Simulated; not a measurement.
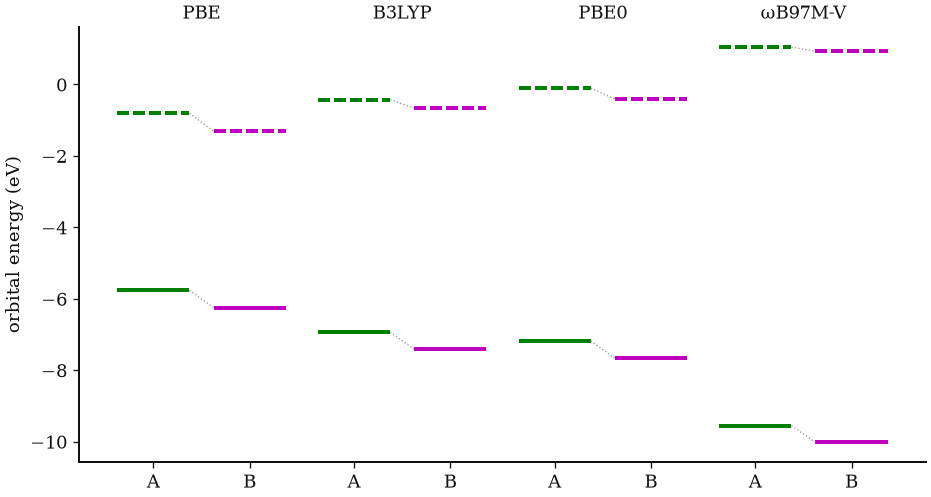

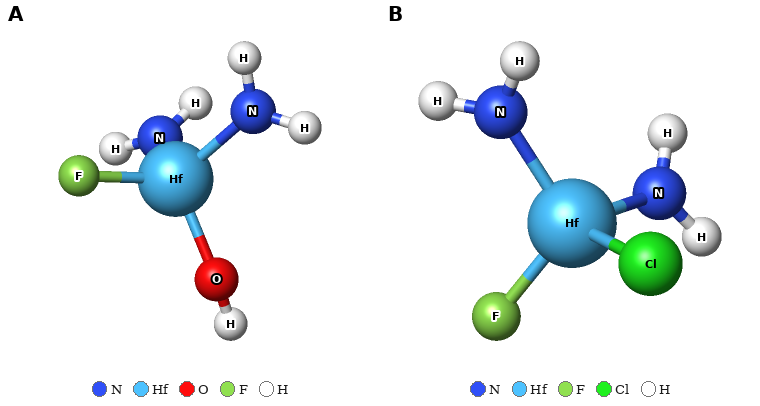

One change: A, HfN₂H₅OF (SMILES [NH2][Hf]([NH2])([OH])[F]), becomes B, HfN₂H₄ClF (SMILES [NH2][Hf]([NH2])([F])[Cl]). OH on Hf is replaced by Cl. HOMO (solid) and LUMO (dashed) computed in def2-TZVPP at PBE0-D4/def2-TZVP geometries, both minima by their frequencies, gas phase. Empty levels above zero depend strongly on the basis.

**What does the change do to HOMO and LUMO?**

PBE: the HOMO falls by 0.48 eV, the LUMO falls by 0.51 eV, and the separation goes from 4.96 to 4.94 eV. B3LYP: the HOMO falls by 0.47 eV, the LUMO falls by 0.24 eV, and the separation goes from 6.51 to 6.75 eV. PBE0: the HOMO falls by 0.49 eV, the LUMO falls by 0.30 eV, and the separation goes from 7.08 to 7.26 eV. ωB97M-V: the HOMO falls by 0.46 eV, the LUMO falls by 0.12 eV, and the separation goes from 10.60 to 10.94 eV.

**Do the functionals agree on the effect?**

They agree on the direction for both levels; the HOMO shift lies between −0.49 and −0.46 eV and the LUMO shift between −0.51 and −0.12 eV, while the separations themselves differ by up to 6.0 eV between functionals.

Note: core potentials past krypton; spin-orbit coupling is left out, and with Hf it can shift these values.
